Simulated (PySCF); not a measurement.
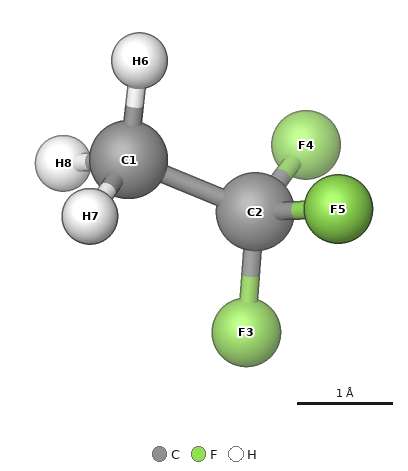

Fig. 1: The structure (ball-and-stick view, seen at a tilt; atoms are numbered from 1 in the order of the input).

# What a change does: excited-state calculation on C$_{2}$H$_{3}$F$_{3}$

System: C$_{2}$H$_{3}$F$_{3}$ (1,1,1-trifluoroethane), SMILES CC(F)(F)F.
Method of run A: TDDFT HF/def2-SVPD, vertical, gas phase, core orbitals frozen in the response (PySCF 2.14.0).

The geometry comes from this level: PBE0-D3(BJ)/def2-SVP. Text and figures count atoms from 1; the logs count them from 0 in places.

### The input, run A
```
{"job": {"kind": "uv", "xc": "HF", "basis": "def2-SVPD", "ip": true}, "charge": 0, "multiplicity": 1}
C      0.717766     0.095824     0.339293
C     -0.619972    -0.088996    -0.311441
F     -0.500773    -0.565396    -1.555200
F     -1.383920    -0.948066     0.372929
F     -1.293798     1.064322    -0.391018
H      0.580371     0.485668     1.355760
H      1.315604     0.806181    -0.245541
H      1.238207    -0.869151     0.385865
```

The first line tells a small driver script what to run in PySCF; the rest is the geometry in Å.

Launched with:
```bash
OMP_NUM_THREADS=1 python <driver script> task.json out
```

Hardware: 1 CPU thread, shared host.

### Output (run A)
```
final grid: 73344 points
cycle   1  E = -375.3867315326  dE =  8.305e-01  |g| = 8.723e-01  |ddm| = 3.011e+00
cycle   2  E = -375.5009941578  dE = -1.143e-01  |g| = 5.037e-01  |ddm| = 1.189e+00
cycle   3  E = -375.5428492420  dE = -4.186e-02  |g| = 6.024e-02  |ddm| = 4.561e-01
cycle   4  E = -375.5439982580  dE = -1.149e-03  |g| = 1.768e-02  |ddm| = 1.020e-01
cycle   5  E = -375.5440992925  dE = -1.010e-04  |g| = 3.317e-03  |ddm| = 3.050e-02
cycle   6  E = -375.5441048867  dE = -5.594e-06  |g| = 7.027e-04  |ddm| = 1.069e-02
cycle   7  E = -375.5441051382  dE = -2.514e-07  |g| = 1.764e-04  |ddm| = 1.679e-03
cycle   8  E = -375.5441051540  dE = -1.583e-08  |g| = 5.152e-05  |ddm| = 3.808e-04
cycle   9  E = -375.5441051552  dE = -1.171e-09  |g| = 1.277e-05  |ddm| = 1.270e-04
cycle  10  E = -375.5441051552  dE = -8.276e-11  |g| = 3.568e-06  |ddm| = 3.283e-05
converged SCF energy = -375.5441051552

Static polarisability (au): isotropic 26.672, principal 26.421 26.427 27.169

Singlet excitations
state   eV       nm        f      main configurations
  1  12.5673     98.7   0.19793   H-1->L 0.76, H-1->L+1 0.11
  2  12.5725     98.6   0.19850   H-2->L 0.76, H-2->L+1 0.11
  3  12.9605     95.7   0.10712   H->L 0.92
  4  14.0820     88.0   0.02641   H-1->L+6 0.24, H->L+5 0.21, H-1->L+1 0.16
  5  14.0828     88.0   0.02726   H-2->L+6 0.23, H->L+4 0.22, H-2->L+1 0.16
  6  14.2485     87.0   0.00390   H->L+1 0.83
  7  14.3600     86.3   0.00002   H->L+4 0.27, H-2->L+1 0.11, H->L+15 0.11
  8  14.3614     86.3   0.00001   H->L+5 0.28, H->L+16 0.11, H-1->L+1 0.10
  9  14.4284     85.9   0.00088   H-1->L+4 0.32, H-2->L+5 0.24
 10  14.4480     85.8   0.06649   H-2->L+4 0.15, H-1->L+5 0.15, H-2->L+1 0.10

Triplet excitations (Tamm-Dancoff, eV): 11.3954 11.3978 11.5658 12.8731
Vertical ionisation energy (delta-SCF) = 14.0128 eV
```

The input of run B differs as follows (lines with − go, lines with + come):
```diff
-"xc": "HF"
+"xc": "B3LYP"
```

Predict how the results change.

The total energies belong to different methods, so their difference says nothing on which is more stable or more accurate. The HOMO goes from −15.55 to −10.83 eV. The LUMO goes from 2.54 to 0.35 eV. The dipole moment goes from 2.53 to 2.33 D. The lowest excitation goes from 12.57 to 10.21 eV. The strongest computed line goes from 12.57 to 11.82 eV (the strongest in each run, whichever transition that is). The method changes from HF to B3LYP. The SCF takes 12 iterations against 10.

### Output (run B)
```
coarse grid: 7296 points
cycle   1  E = -377.1337408829  dE =  6.488e-01  |g| = 8.365e-01  |ddm| = 3.271e+00
cycle   2  E = -376.9996539982  dE =  1.341e-01  |g| = 1.266e+00  |ddm| = 1.565e+00
cycle   3  E = -377.2550550683  dE = -2.554e-01  |g| = 6.978e-02  |ddm| = 9.185e-01
cycle   4  E = -377.2559181046  dE = -8.630e-04  |g| = 2.961e-02  |ddm| = 9.625e-02
cycle   5  E = -377.2561189918  dE = -2.009e-04  |g| = 2.375e-03  |ddm| = 3.103e-02
cycle   6  E = -377.2561201394  dE = -1.148e-06  |g| = 1.928e-04  |ddm| = 2.725e-03
final grid: 73344 points
cycle   7  E = -377.3047050520  dE = -2.473e-05  |g| = 5.425e-03  |ddm| = 4.437e-02
cycle   8  E = -377.3046998870  dE =  5.165e-06  |g| = 7.766e-03  |ddm| = 1.021e-02
cycle   9  E = -377.3047104694  dE = -1.058e-05  |g| = 4.234e-04  |ddm| = 5.570e-03
cycle  10  E = -377.3047105024  dE = -3.301e-08  |g| = 1.197e-04  |ddm| = 5.037e-04
cycle  11  E = -377.3047105054  dE = -3.070e-09  |g| = 2.332e-05  |ddm| = 1.295e-04
cycle  12  E = -377.3047105055  dE = -5.366e-11  |g| = 1.379e-05  |ddm| = 2.263e-05
converged SCF energy = -377.3047105055

Static polarisability (au): isotropic 29.685, principal 29.199 29.205 30.651

Singlet excitations
state   eV       nm        f      main configurations
  1  10.2079    121.5   0.06147   H->L 0.99
  2  10.7318    115.5   0.03119   H-1->L 0.99
  3  10.7339    115.5   0.03081   H-2->L 0.99
  4  10.8910    113.8   0.00001   H-3->L 0.98
  5  11.4691    108.1   0.00004   H->L+1 0.97
  6  11.7740    105.3   0.00538   H->L+2 0.78, H->L+4 0.11
  7  11.7769    105.3   0.00534   H->L+3 0.78, H->L+5 0.11
  8  11.8206    104.9   0.11717   H-4->L 0.51, H-2->L+1 0.28, H->L+2 0.11
  9  11.8214    104.9   0.11613   H-5->L 0.51, H-1->L+1 0.29, H->L+3 0.10
 10  12.0524    102.9   0.03838   H->L+4 0.53, H-4->L 0.28

Triplet excitations (Tamm-Dancoff, eV): 10.0288 10.4237 10.4263 10.8184
Vertical ionisation energy (delta-SCF) = 13.6069 eV
```

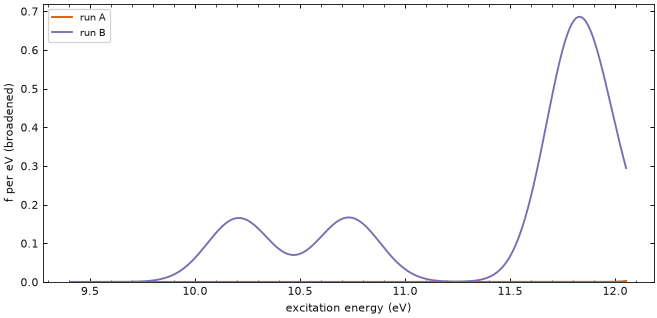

Fig. 2: Absorption of the two runs from their computed states, each broadened by a Gaussian of 0.35 eV full width; the range ends where the shorter list of states ends.

### The two runs side by side

```tsv
quantity	run A	run B
outcome	converged	converged
total energy (hartree)	−375.544105	−377.304711
HOMO (eV)	−15.55	−10.83
LUMO (eV)	2.54	0.35
dipole moment (D)	2.53	2.33
lowest excitation (eV)	12.57	10.21
SCF iterations	10	12
strongest computed line (eV)	12.57	11.82
basis functions	133	133
wall time (shared host)	13 s	60 s
```

Hardware used for the timed runs behind this: one thread of Arm Neoverse V2. The machines were shared with other jobs.
